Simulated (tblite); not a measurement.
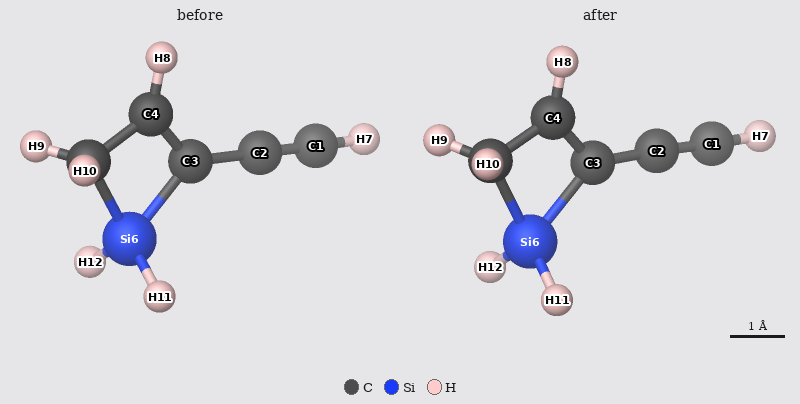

The structure of C₅H₆Si before (left) and after (right) a relaxation, at one scale.

Style: ball-and-stick. Shown at a tilt.

All numbers below come from tblite 0.8.0, GFN2-xTB geometry optimisation, gas phase. 

Q: Describe what moved and what it gained.

A: The atom that moves furthest after the best rigid fit is an H atom (0.13 Å). Largest moves by element: H 0.13 Å, C 0.10 Å, Si 0.05 Å. Near-neighbour distances that change, for instance: C–C 1.526 → 1.396 Å, C–Si 1.864 → 1.904 Å, C–Si 1.890 → 1.929 Å, C–C 1.540 → 1.504 Å. Bond angles that change, for instance: Si–C–H 113.0° → 117.4°, H–Si–H 116.8° → 112.3°, C–C–Si 132.4° → 136.2°. Over 36 geometry steps the energy falls by 0.424 eV. Cost: 0.31 s on 1 thread of Arm Neoverse N1, on a shared host.
